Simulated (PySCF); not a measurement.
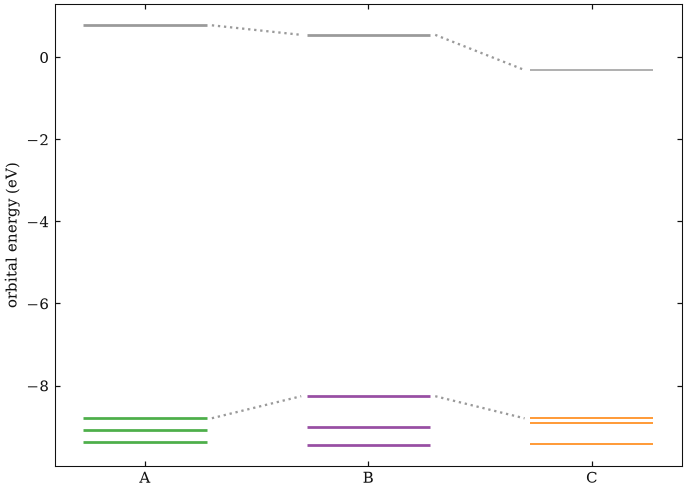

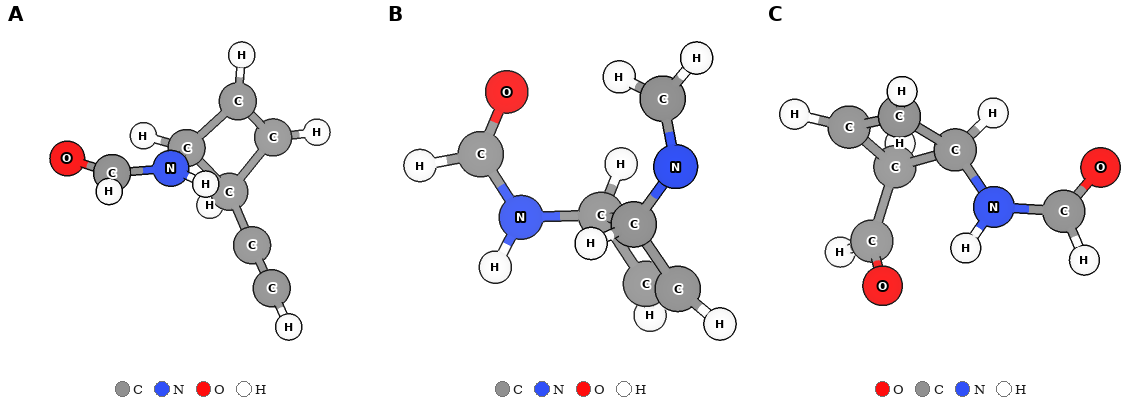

Related molecules: A is C₇H₇NO, SMILES C#C[C@@H]1C=C[C@@H]1NC=O; B is C₆H₈N₂O, SMILES C=N[C@@H]1C=C[C@H]1NC=O; C is C₆H₇NO₂, SMILES O=CN[C@@H]1C=C[C@@H]1C=O. Frontier orbital energies, CAM-B3LYP/def2-SVPD with PySCF, at a GFN2-xTB geometry (no frequency check); drawn are at most three filled levels and, in grey, the LUMO with any level within 0.03 eV of it; dotted lines join the HOMOs and the LUMOs.

What does the change do to the frontier levels?

Answer. From A to B the HOMO rises by 0.54 eV and the LUMO falls by 0.23 eV, so the separation goes from 9.57 to 8.80 eV. From A to C the HOMO hardly moves and the LUMO falls by 1.09 eV, so the separation goes from 9.57 to 8.49 eV.

Caveats, for all or some of the runs: empty levels above zero depend strongly on the basis; one conformer of a flexible molecule; the tight-binding geometry is rougher than a DFT one and adds to the error.

Time and hardware: 3 timed runs behind this (TDDFT CAM-B3LYP/def2-SVPD; inputs of 16 to 17 atoms) took 80 s to 2.9 min of wall time each, on one thread of Intel Xeon or Intel Xeon at 2.5 GHz. The hosts were shared with other jobs.
